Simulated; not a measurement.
## O2 molecule as a reference phase

A reference phase for chemical potentials: O2 molecule.

Method: plane-wave PAW DFT, B3LYP; relaxation of a reference phase for chemical potentials; PAW set soft_1.

### 1. Starting point

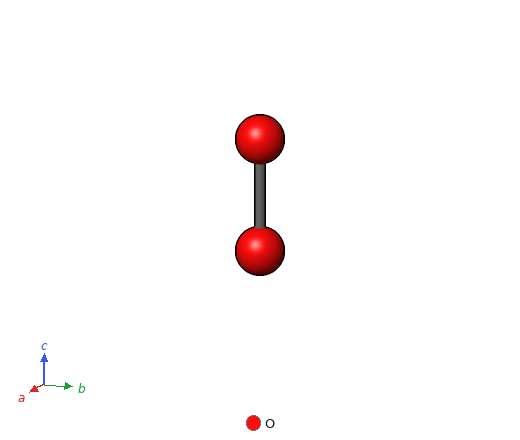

Start, viewed from a free direction; oxygen red.

The cell holds 2 atoms: 2 O. Cell: a = 12.000 Å, b = 12.500 Å, c = 13.000 Å, α = 90.0°, β = 90.0°, γ = 90.0°. Vacuum lies along a, b and c.

### 2. Reference phase

The free atoms are relaxed at fixed cell.

File O.b3lyp/input.yaml:

```yaml
crystal:
  lattice:
    - [12.0, 0.0, 0.0]
    - [0.0, 12.5, 0.0]
    - [0.0, 0.0, 13.0]
  atoms:
    - { symbol: O, position: [0.45, 0.47, 0.4534263286], spin: 1.0 }
    - { symbol: O, position: [0.45, 0.47, 0.5465736714], spin: 1.0 }
magnetization:
  spin_polarized: true
  initial_magnetization: 2
  spin_locking: { lock_magnetization: hard }
basis:
  ecutwfc: 420
  xc_grid: 2
hamiltonian:
  xc: b3lyp
  pseudopotentials: { kind: paw, paw: { folder: soft_1 } }
kpoints:
  mp_grid: { grid: [1, 1, 1] }
scf:
  occupations: { method: fixed }
  max_iter: 150
output:
  forces: true
relax:
  f_tol: 0.01
  max_steps: 60
checkpoint:
  write: "../O.b3lyp.run"
  compress: false
  write_wavefunctions: false
  write_every: 100000
```

The run is started by

```console
> dft run input.yaml --threads 4 --pin off --max-ram 13189MiB --backend cpu --events-out ev --progress --plain --runs-dir out
```

Numbers of over 12 decimals in the logs are rounded to 6 here.

Output:

```text
[... repeated set-up lines and file paths are left out, and long positions are rounded to six places ...]
Engine: dft, aarch64-unknown-linux-gnu
Pseudopotentials: kind: paw
Pseudopotential: O, paw, valence charge 6, recommended cutoff 420 eV (normal), soft_1/O.paw
Functional definition: B3LYP
  parameter a0 = 0.2
  parameter ax = 0.72
  parameter ac = 0.81
  exchange = (1 - a0 - ax)*slater_x + ax*b88_x + a0*exact_x
  correlation = (1 - ac)*vwn_rpa_c + ac*lyp_c
davidson cushion auto → on  (no smearing: the cushion is to keep the highest requested band from converging to the state above it; pin scf.eigensolver.cushion to override)
Crystal: 2 atoms, lattice volume = 1950.000 Å³
Basis set: ecut = 420 eV, 38063 PW (Γ), exchange–correlation on 162×180×180 points (8 copies of the dense FFT grid, shifted against one another)
Bands: 11, of which v1, the nominal top of the filled ones, is band 6 counted from 1 (5 counted from 0)
Symmetry: 8 space group operations
Space group: Pmmm (ITA 47), of the structure as read, at distance tolerance 1.2e-4 Å
Magnetic group: BNS 47.249 (UNI 347), of the structure as read, at distance tolerance 1.2e-4 Å
k-points: 1
Non-local potential: O, projectors of the file, l = 0: 2, l = 1: 2, l = 2: 1
PAW form: soft (Blöchl's): semilocal exchange-correlation on the pseudo side does not see the compensation charge
PAW frozen core: O, regenerated for the run's functional, and the local potential with it (the file was generated under x = pbe(κ = 0.804, μ = 0.219515), c = pbe(β = 0.066725))
PAW one-centre angular grid: O, 110 points (default); XC on 64 Gauss nodes
Initial density: superposition of atomic densities (neutral atoms: chi_scale 0, normalization atom)
Starting moments: Σ|m| = 2 μB on 2 of 2 sites
Initial wavefunctions: pseudopotential atomic-orbital guess
Functional: x = 0.1 slater + 0.9 b88, c = 0.19 vwn_rpa + 0.81 lyp, warm-up for x = 0.08 slater + 0.72 b88 + 0.2 exact, c = 0.19 vwn_rpa + 0.81 lyp
iter 1 solved again at ethr=5.58e-3 eV; its pass at ethr=1.00e-1 eV (dr2=6.70e-1 eV) is discarded
SCF iter   1: F=—  HF=-1133.756880 eV  |F-HF|=—  |Δ(HF+E_count)|=         —  Δρ=8.84e-3 (↑8.84e-3 ↓4.50e-3)  dr2=6.50e-1  dr2_m=5.13e-1  M=2.000 μB ∫|m|=2.015 μB  β_m=0.30  ethr=5.58e-3  ⟨swp⟩=9.5  Hψ=193  notcnv=0
preconditioner: auto → none  [insulator: Δε(μ)=6.576 eV  Ē_g=10.970 eV  n_scr=56 (ndim 8)  ℏωp=2.4 eV  f_vac=0.953]
SCF iter   2: F=—  HF=-1133.717404 eV  |F-HF|=—  |Δ(HF+E_count)|=   3.95e-2  Δρ=5.76e-3 (↑5.76e-3 ↓3.17e-3)  dr2=2.04e-1  dr2_m=2.60e-1  M=2.000 μB ∫|m|=2.020 μB  β_m=0.55  ethr=5.41e-3  ⟨swp⟩=2.0  Hψ=52  notcnv=0
iter 3 solved again at ethr=6.47e-5 eV; its pass at ethr=1.70e-3 eV (dr2=7.76e-3 eV) is discarded
SCF iter   3: F=—  HF=-1133.831723 eV  |F-HF|=—  |Δ(HF+E_count)|=   1.14e-1  Δρ=1.09e-3 (↑1.09e-3 ↓7.70e-4)  dr2=8.90e-3  dr2_m=1.24e-2  M=2.000 μB ∫|m|=2.041 μB  β_m=0.63  ethr=6.47e-5  ⟨swp⟩=4.5  Hψ=141  notcnv=0  defer=6
SCF iter   4: F=—  HF=-1133.835833 eV  |F-HF|=—  |Δ(HF+E_count)|=   4.11e-3  Δρ=2.69e-4 (↑1.93e-4 ↓2.69e-4)  dr2=4.70e-4  dr2_m=8.56e-4  M=2.000 μB ∫|m|=2.046 μB  β_m=0.65  ethr=6.47e-5  ⟨swp⟩=4.0  Hψ=78  notcnv=0
SCF iter   5: F=—  HF=-1133.836402 eV  |F-HF|=—  |Δ(HF+E_count)|=   5.69e-4  Δρ=5.39e-5 (↑4.12e-5 ↓5.39e-5)  dr2=5.75e-5  dr2_m=1.59e-5  M=2.000 μB ∫|m|=2.048 μB  β_m=0.76  ethr=3.92e-6  ⟨swp⟩=6.5  Hψ=85  notcnv=0  defer=2
SCF iter   6: F=—  HF=-1133.836389 eV  |F-HF|=—  |Δ(HF+E_count)|=   1.30e-5  Δρ=1.69e-5 (↑1.69e-5 ↓1.15e-5)  dr2=4.92e-6  dr2_m=1.84e-6  M=2.000 μB ∫|m|=2.048 μB  β_m=0.83  ethr=4.79e-7  ⟨swp⟩=5.0  Hψ=85  notcnv=0  defer=2
SCF iter   7: F=—  HF=-1133.836388 eV  |F-HF|=—  |Δ(HF+E_count)|=   1.29e-6  Δρ=2.82e-6 (↑2.82e-6 ↓1.54e-6)  dr2=1.46e-7  dr2_m=3.66e-8  M=2.000 μB ∫|m|=2.048 μB  β_m=0.86  ethr=4.10e-8  ⟨swp⟩=5.5  Hψ=81  notcnv=0  defer=2
SCF iter   8: F=-1133.836388 eV  HF=-1133.836388 eV  |F-HF|=5.00e-12  |Δ(HF+E_count)|=   2.36e-8  Δρ=1.25e-7 (↑1.12e-7 ↓1.25e-7)  dr2=3.46e-10  dr2_m=1.08e-10  M=2.000 μB ∫|m|=2.048 μB  ethr=1.21e-9  ⟨swp⟩=6.0  Hψ=91  notcnv=0  defer=2
SCF 1 converged in 8 iterations: F = -1133.836388 eV  dr2 = 3.46e-10
  greatest PAW one-centre occupation: 0.880 electrons in one spin orbital (limit 2), on the O atom at site 1 (counted from 0), in its partial waves of l = 0
Initial density: handed on by an earlier stage of this run
Starting moments: Σ|m| = 2 μB on 2 of 2 sites; this step starts from the density that it was given
Initial wavefunctions: those handed on with the density
Functional: x = 0.08 slater + 0.72 b88 + 0.2 exact, c = 0.19 vwn_rpa + 0.81 lyp
Exchange kernel: α = 0.2000, full range, Wigner–Seitz truncation, v(0) = 5346.5315 eV·Å³, q-mesh 1×1×1, nearest image of the exchange supercell L = 12.00 Å, pair-density grid 81×81×90, without the augmentation charges, whose exchange is taken in its separable [...]
Frozen-core exchange: fock
iter 1 solved again at ethr=2.64e-5 eV; its pass at ethr=1.00e-1 eV (dr2=3.17e-3 eV) is discarded
SCF iter   1: F=—  HF=-1133.806642 eV  |F-HF|=—  |Δ(HF+E_count)|=         —  Δρ=6.00e-4 (↑2.95e-4 ↓6.00e-4)  dr2=2.93e-3  dr2_m=1.55e-3  M=2.000 μB ∫|m|=2.068 μB  β_m=0.30  ethr=2.64e-5  ⟨swp⟩=11.5  Hψ=185  notcnv=0
SCF iter   2: F=—  HF=-1133.808629 eV  |F-HF|=—  |Δ(HF+E_count)|=   1.99e-3  Δρ=4.62e-4 (↑2.35e-4 ↓4.62e-4)  dr2=1.31e-3  dr2_m=1.26e-3  M=2.000 μB ∫|m|=2.071 μB  β_m=0.65  ethr=2.33e-5  ⟨swp⟩=3.5  Hψ=61  notcnv=0
SCF iter   3: F=—  HF=-1133.808560 eV  |F-HF|=—  |Δ(HF+E_count)|=   6.86e-5  Δρ=5.23e-5 (↑5.23e-5 ↓1.36e-5)  dr2=2.14e-5  dr2_m=1.38e-5  M=2.000 μB ∫|m|=2.074 μB  β_m=0.68  ethr=1.09e-5  ⟨swp⟩=4.0  Hψ=71  notcnv=0  defer=1
SCF iter   4: F=—  HF=-1133.808572 eV  |F-HF|=—  |Δ(HF+E_count)|=   1.11e-5  Δρ=1.52e-5 (↑7.99e-6 ↓1.52e-5)  dr2=3.10e-6  dr2_m=1.31e-6  M=2.000 μB ∫|m|=2.074 μB  β_m=0.84  ethr=1.33e-7  ⟨swp⟩=7.0  Hψ=102  notcnv=0
SCF iter   5: F=—  HF=-1133.808571 eV  |F-HF|=—  |Δ(HF+E_count)|=   1.06e-7  Δρ=7.62e-6 (↑7.27e-6 ↓7.62e-6)  dr2=1.99e-6  dr2_m=2.11e-8  M=2.000 μB ∫|m|=2.074 μB  β_m=0.69  ethr=2.57e-8  ⟨swp⟩=4.0  Hψ=83  notcnv=0
iter 6 did not close the SCF: its close was put off for the exchange–correlation potential of the local minority spin (scf_convergence_deferred on its scf_iter line)
SCF iter   6: F=-1133.808570 eV  HF=-1133.808571 eV  |F-HF|=4.81e-7  |Δ(HF+E_count)|=   7.26e-7  Δρ=3.86e-6 (↑3.86e-6 ↓3.52e-6)  dr2=5.55e-7  dr2_m=2.78e-9  M=2.000 μB ∫|m|=2.074 μB  β_m=0.84  ethr=1.65e-8  ⟨swp⟩=2.0  Hψ=52  notcnv=0
iter 7 did not close the SCF: its close was put off until two iterations running show no level that it waits for move by more than its bar (scf_convergence_deferred on its scf_iter line)
SCF iter   7: F=-1133.808571 eV  HF=-1133.808571 eV  |F-HF|=3.61e-9  |Δ(HF+E_count)|=   1.67e-7  Δρ=4.77e-7 (↑4.73e-7 ↓4.77e-7)  dr2=5.27e-9  dr2_m=2.25e-10  M=2.000 μB ∫|m|=2.074 μB  β_m=0.92  ethr=4.62e-9  ⟨swp⟩=4.0  Hψ=68  notcnv=0
iter 8 did not close the SCF: its close was put off until two iterations running show no level that it waits for move by more than its bar (scf_convergence_deferred on its scf_iter line)
SCF iter   8: F=-1133.808571 eV  HF=-1133.808571 eV  |F-HF|=4.35e-10  |Δ(HF+E_count)|=   4.25e-9  Δρ=1.68e-7 (↑1.68e-7 ↓8.25e-8)  dr2=5.56e-10  dr2_m=4.79e-11  M=2.000 μB ∫|m|=2.074 μB  β_m=0.96  ethr=4.04e-11  ⟨swp⟩=5.0  Hψ=89  notcnv=0  defer=6
SCF iter   9: F=-1133.808571 eV  HF=-1133.808571 eV  |F-HF|=1.36e-12  |Δ(HF+E_count)|=  2.13e-10  Δρ=1.73e-8 (↑1.73e-8 ↓1.07e-8)  dr2=2.90e-12  dr2_m=1.26e-12  M=2.000 μB ∫|m|=2.074 μB  ethr=4.58e-12  ⟨swp⟩=6.5  Hψ=89  notcnv=0
SCF 2 converged in 9 iterations: F = -1133.808571 eV  dr2 = 2.90e-12
hybrid outer 1: dexx = +3.207e-3 eV, tail = 3.40e-6 eV
SCF iter   1: F=—  HF=-1133.808581 eV  |F-HF|=—  |Δ(HF+E_count)|=         —  Δρ=2.13e-6 (↑2.13e-6 ↓1.18e-6)  dr2=4.00e-8  dr2_m=1.53e-8  M=2.000 μB ∫|m|=2.074 μB  β_m=0.30  ethr=1.42e-7  ⟨swp⟩=3.0  Hψ=58  notcnv=0
SCF iter   2: F=—  HF=-1133.808581 eV  |F-HF|=—  |Δ(HF+E_count)|=   4.52e-8  Δρ=1.23e-6 (↑1.23e-6 ↓9.58e-7)  dr2=1.34e-8  dr2_m=7.89e-9  M=2.000 μB ∫|m|=2.074 μB  β_m=0.45  ethr=3.25e-10  ⟨swp⟩=5.5  Hψ=79  notcnv=0
SCF iter   3: F=-1133.808581 eV  HF=-1133.808581 eV  |F-HF|=5.29e-10  |Δ(HF+E_count)|=   4.17e-9  Δρ=4.62e-7 (↑4.62e-7 ↓3.59e-7)  dr2=1.39e-9  dr2_m=1.49e-9  M=2.000 μB ∫|m|=2.074 μB  ethr=1.10e-10  ⟨swp⟩=4.0  Hψ=63  notcnv=0
SCF 3 converged in 3 iterations: F = -1133.808581 eV  dr2 = 1.39e-9
  Residual-converged pass: ⟨swp⟩=3.0  Hψ=50  notcnv=0  max |occ|·‖R‖ = 7.5e-7 eV (tolerance 8.9e-7 eV)  dr2=1.42e-9  dr2_m=1.52e-9  dr2_onsite=1.29e-10  max |Δocc| = 0.0e0
hybrid outer 2: dexx = +3.508e-8 eV, tail = 6.65e-9 eV, Δε = 7.71e-4 eV (about 3.81e-5 eV left of the loop's levels), ΔF = 3.20e-3 eV/Å (tail 5.54e-4)
this state was not tested for a lower state beside it, because the functional holds exact exchange (a hybrid, or Hartree-Fock), whose exchange loop this test does not read (fock_operator); [...]
relax step   1: F+E_penalty+E_count = -1133.80858112 eV  Δ(F+E_penalty+E_count) = +0.000e0 eV  max|allowed force component| = 8.324e-1 eV/Å  Δτ_max = 0.0000 Å  (20 SCF iters, accepted)
[... the SCF cycles and remarks between the steps are left out from here to the last step ...]
relax step   2: F+E_penalty+E_count = -1133.81292822 eV  Δ(F+E_penalty+E_count) = -4.347e-3 eV  max|allowed force component| = 2.194e-1 eV/Å  Δτ_max = 0.0041 Å  (6 SCF iters, dr2 threshold 4.33e-5 eV, accepted)
relax step   3: F+E_penalty+E_count = -1133.81324349 eV  Δ(F+E_penalty+E_count) = -3.153e-4 eV  max|allowed force component| = 4.949e-3 eV/Å  Δτ_max = 0.0015 Å  (7 SCF iters, dr2 threshold 3.01e-6 eV, accepted)
iter 1 solved again at ethr=3.57e-11 eV; its pass at ethr=1.00e-1 eV (dr2=4.29e-9 eV) is discarded
SCF iter   1: F=—  HF=-1133.813243 eV  |F-HF|=—  |Δ(HF+E_count)|=         —  Δρ=8.85e-7 (↑8.85e-7 ↓5.53e-7)  dr2=4.93e-9  dr2_m=8.15e-9  M=2.000 μB ∫|m|=2.073 μB  β_m=0.30  ethr=3.57e-11  ⟨swp⟩=11.5  Hψ=146  notcnv=0
SCF iter   2: F=-1133.813243 eV  HF=-1133.813243 eV  |F-HF|=6.73e-10  |Δ(HF+E_count)|=  1.91e-10  Δρ=6.23e-7 (↑6.23e-7 ↓4.09e-7)  dr2=1.70e-9  dr2_m=4.36e-9  M=2.000 μB ∫|m|=2.073 μB  ethr=3.57e-11  ⟨swp⟩=4.0  Hψ=57  notcnv=0  defer=1
SCF 8 converged in 2 iterations: F = -1133.813243 eV  dr2 = 1.70e-9
  Residual-converged pass: ⟨swp⟩=2.0  Hψ=40  notcnv=0  max |occ|·‖R‖ = 5.8e-6 eV (tolerance 6.7e-6 eV)  dr2=1.58e-9  dr2_m=4.35e-9  dr2_onsite=2.75e-10  max |Δocc| = 0.0e0
hybrid outer 1: dexx = +1.140e-10 eV, tail = 1.27e-8 eV
SCF iter   1: F=—  HF=-1133.813243 eV  |F-HF|=—  |Δ(HF+E_count)|=         —  Δρ=6.19e-7 (↑6.19e-7 ↓4.15e-7)  dr2=1.51e-9  dr2_m=4.40e-9  M=2.000 μB ∫|m|=2.073 μB  β_m=0.30  ethr=5.29e-10  ⟨swp⟩=2.0  Hψ=52  notcnv=0
SCF iter   2: F=—  HF=-1133.813243 eV  |F-HF|=—  |Δ(HF+E_count)|=  5.03e-10  Δρ=4.26e-7 (↑4.26e-7 ↓3.10e-7)  dr2=4.74e-10  dr2_m=2.30e-9  M=2.000 μB ∫|m|=2.073 μB  β_m=0.62  ethr=1.26e-11  ⟨swp⟩=4.0  Hψ=64  notcnv=0  defer=2
iter 3 solved again at ethr=1.00e-12 eV; its pass at ethr=3.95e-12 eV (dr2=1.55e-11 eV) is discarded
SCF iter   3: F=-1133.813243 eV  HF=-1133.813243 eV  |F-HF|=2.27e-12  |Δ(HF+E_count)|=  9.85e-10  Δρ=5.10e-8 (↑3.25e-8 ↓5.10e-8)  dr2=1.60e-11  dr2_m=2.69e-11  M=2.000 μB ∫|m|=2.073 μB  ethr=1.00e-12  ⟨swp⟩=3.0  Hψ=145  notcnv=0
SCF 9 converged in 3 iterations: F = -1133.813243 eV  dr2 = 1.60e-11
  Residual-converged pass: ⟨swp⟩=2.0  Hψ=38  notcnv=0  max |occ|·‖R‖ = 1.9e-7 eV (tolerance 3.8e-7 eV)  dr2=1.67e-11  dr2_m=2.67e-11  dr2_onsite=1.90e-12  max |Δocc| = 0.0e0
hybrid outer 2: dexx = +8.664e-11 eV, tail = 8.95e-11 eV, Δε = 7.71e-5 eV (about 1.72e-5 eV left of the loop's levels), ΔF = 1.33e-6 eV/Å (tail 3.47e-4)
this state was not tested for a lower state beside it, because the functional holds exact exchange (a hybrid, or Hartree-Fock), whose exchange loop this test does not read (fock_operator); [...]
relax step   4: F+E_penalty+E_count = -1133.81324349 eV  Δ(F+E_penalty+E_count) = -2.053e-9 eV  max|allowed force component| = 4.607e-3 eV/Å  Δτ_max = 0.0000 Å  (5 SCF iters, accepted)
hybrid SCF converged: 2 outer / 5 inner (+0 warm-up), last move |dexx| = 8.66e-11 eV, tail = 8.95e-11 eV
Magnetization: 2.0000 μB (7.0000 up, 5.0000 down)
Absolute magnetization: 2.0725 μB (∫|ρ↑−ρ↓|, with the PAW one-centre terms)
Spin contamination: 0.0093 ħ² per cell (⟨S²⟩ above its minimum at these occupations)
Per-site moments (μB) at R_I (Å): [(0.570775, 0.494914), (0.570775, 0.494914)]
Free energy (F): -1133.813243 eV
Harris-Foulkes:  -1133.813243 eV  (|F-HF|=2.27e-12)
Internal energy: -1133.813243 eV  (E = F + TS)
E sigma→0 (E₀):  -1133.813243 eV
Fermi energy:    -8.540107 (↑ -8.540107, ↓ -12.837557) eV
--- Per-component energies (eV) ---
  E_band       = -217.043435
  E_kinetic    = 329.312876
  E_local      = -2234.135996  (includes V_loc(G=0)·N_el)
  E_nonlocal   = 106.725216
  E_hartree    = 933.388739
  E_xc         = -113.453784
  E_vxc        = -143.730165  (∫ρ·V_xc dr)
  E_exx        = -34.051848  (= α·E_x^exact, valence–valence)
  E_paw        = -319.238654  (= ΣΔE_a)
  E_vpaw       = -73.890711  (= ΣTr[D̂ρ^β])
  E_aug_tail   = 0.001506  (compensation charges beyond the density's cutoff)
  E_ewald      = 197.659576
  E_core_change = -0.020875  (= ΣΔE_core)
  E_smearing   = -0.000000  (= −TS)
  E_closure    = -0.000000  (closes the sum)
  Σ components = -1133.813243   (vs F -1133.813243, Δ=0.00e0)
--- Forces (eV/Å), atoms counted from 1 ---
  atom   1  O      0.00000000     0.00000000    -0.00460668
  atom   2  O      0.00000000     0.00000000     0.00460668
  max |Σ_I F_I| component: 4.14e-25 eV/Å
--- Band table (eV) ---
  k-point 0 ↑: bands = ["-35.8868", "-22.9777", "-15.6009", "-15.6009", "-15.2182", "-8.5401", "-8.5401", "-0.1240", "0.7004"]
  k-point 0 ↓: bands = ["-34.3625", "-20.5269", "-14.1141", "-12.8376", "-12.8376", "-3.2828", "-3.2828", "-0.0977", "0.7364"]
  guard bands above this table: 2 of the run's 11 bands. The solve was not asked for them (output.publish_guard_bands: true or output.eigenvalues: true publishes all)
--- Relaxed structure (4 steps of the walk, 4 accepted, 0 SCFs on fresh bases) ---
  F+E_penalty+E_count = -1133.81324349 eV   max|allowed force component| = 4.607e-3 eV/Å
  atoms:
    - { symbol: O, position: [0.45, 0.470000, 0.453854] }
    - { symbol: O, position: [0.45, 0.470000, 0.546146] }
```

Elapsed: 46 s, on 4 threads of Arm Neoverse V1, shared host; peak memory 1.5 GiB.

Step by step:

```csv
step,energy less that of the first step (eV),largest force component (eV/Å)
1,0.0000,0.8324
2,-0.0043,0.2194
3,-0.0047,0.0049
4,-0.0047,0.0046
```

Forces are held to the 8 operations that the run works with; a distortion that breaks them can't arise in this run.

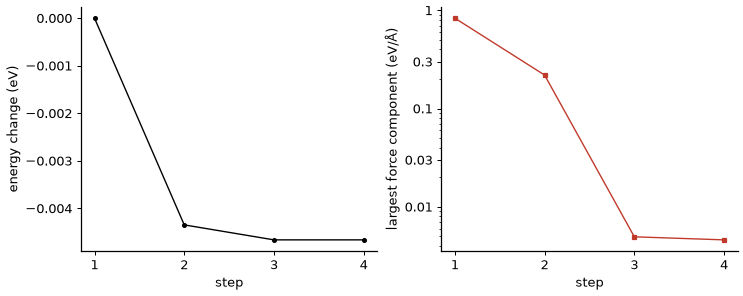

Energy and largest force along the relaxation.

Final coordinates:

```cif
data_structure
_symmetry_space_group_name_H-M 'P 1'
_symmetry_Int_Tables_number 1
_cell_length_a 12.0000
_cell_length_b 12.5000
_cell_length_c 13.0000
_cell_angle_alpha 90.000
_cell_angle_beta 90.000
_cell_angle_gamma 90.000
_cell_volume 1950.00
loop_
_atom_site_label
_atom_site_type_symbol
_atom_site_fract_x
_atom_site_fract_y
_atom_site_fract_z
_atom_site_occupancy
O1 O 0.45000 0.47000 0.45385 1
O2 O 0.45000 0.47000 0.54615 1
```

This step gave:

```
total moment                          : 2 μB
integral of the absolute spin density : 2.072 μB
site moments                          : 0.5708, 0.5708 μB
spin contamination                    : 0.009273
energy per atom on the program's zero : -566.9066 eV
```

Site moment by atom:

```csv
atom,site moment (μB)
O1,0.571
O2,0.571
```

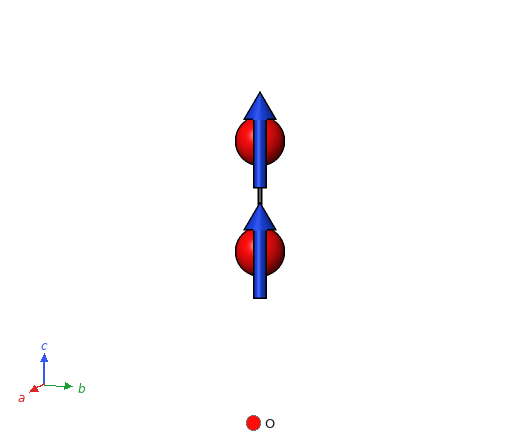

Site moment as arrows, the longest 0.571 μB. Up and down stand for the sign. Arrows give size and sign along the axis of quantisation, drawn up and down the page.

The relaxation ends 2.3 meV an atom lower, with a largest force component of 0.0046 eV/Å.

### 3. Summary of results

```yaml
bond_length: 1.200 Å
total_moment_per_atom: 1.00 μB
```

What this shows: From the first step to the last the energy fell by 0.005 eV, and the largest move was 0.006 Å (O1 and 1 other atom alike). The energy per atom is on the program's own zero and has a meaning only in differences between runs alike.

[Logs are printed without paths, hosts, clocks, repeated set-up lines and the standing remarks that a program may print on its own settings, such as how far it seeks lower states.]

[Elemental Th, Pa, Ac and Ra were run at their measured lattice, without relaxation.]

[Hosts, paths, dates, database ids (printed as entryN), source tags and the programs' standing remarks are cut or masked in the printed files.]
